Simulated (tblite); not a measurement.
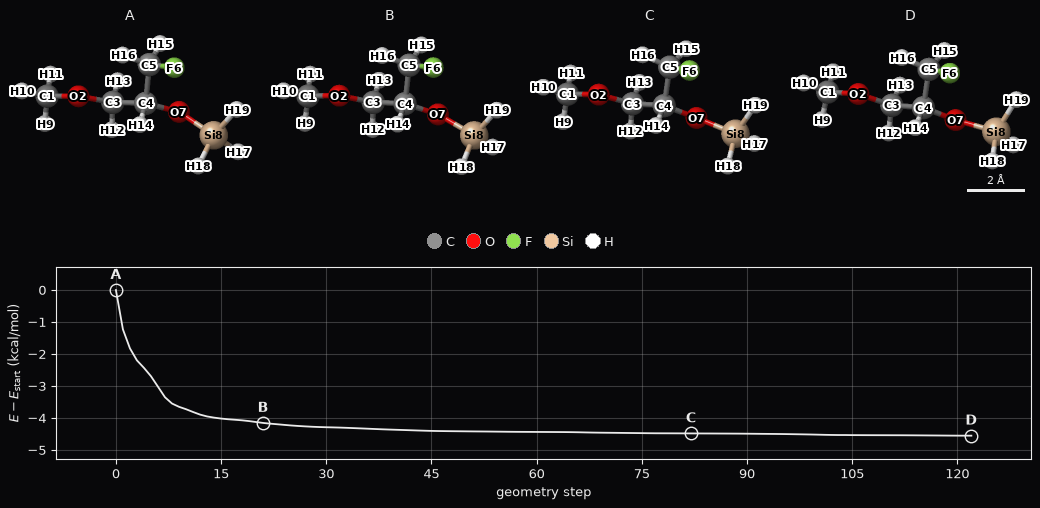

Frames of a relaxation of C$_{4}$H$_{11}$FO$_{2}$Si, marked on the history of the run. The picture is a ball-and-stick view, seen at a tilt.

Level of theory: GFN2-xTB geometry optimisation, gas phase (tblite 0.8.0). 

> Describe the path.

The largest move after the best rigid fit is that of H18, 0.58 Å. By element the largest moves are H 0.58 Å, O 0.35 Å, F 0.28 Å, C 0.18 Å, Si 0.16 Å. Among the contacts that change: C4–O7 1.435 → 1.390 Å, O7–Si8 1.661 → 1.628 Å, Si8–H17 1.486 → 1.455 Å, C4–C5 1.550 → 1.526 Å. Bond angles that change, for instance: O7–Si8–H17 108.6° → 97.3°, C4–O7–Si8 119.4° → 129.7°, H17–Si8–H18 108.6° → 113.9°. Among other motions, groups turn about C4–O7 by about 25°. The energy falls by 4.55 kcal/mol in 122 geometry steps. From step 0 to 21: H17 moves most (0.29 Å), energy −4.15 kcal/mol. From step 21 to 82: H18 moves most (0.22 Å), energy −0.33 kcal/mol. From step 82 to 122: H19 moves most (0.29 Å), energy −0.07 kcal/mol.

| step | E − E(0), kcal/mol |
| --- | --- |
| 0 | 0.00 |
| 1 | -1.23 |
| 2 | -1.82 |
| 3 | -2.20 |
| 4 | -2.43 |
| 5 | -2.69 |
| 6 | -3.02 |
| 7 | -3.35 |
| 8 | -3.55 |
| 9 | -3.65 |
| 10 | -3.72 |
| 16 | -4.04 |
| 22 | -4.17 |
| 28 | -4.27 |
| 34 | -4.31 |
| 39 | -4.36 |
| 45 | -4.40 |
| 51 | -4.42 |
| 57 | -4.43 |
| 63 | -4.44 |
| 69 | -4.46 |
| 75 | -4.47 |
| 81 | -4.48 |
| 87 | -4.48 |
| 93 | -4.49 |
| 98 | -4.51 |
| 104 | -4.53 |
| 110 | -4.54 |
| 116 | -4.54 |
| 122 | -4.55 |

Time and hardware: the GFN2-xTB geometry optimisation behind this (19 atoms in its input) took 1.4 s of wall time on one thread of Arm Neoverse N1, with a peak memory of 0.18 GiB. The host was shared, so the time is rough.
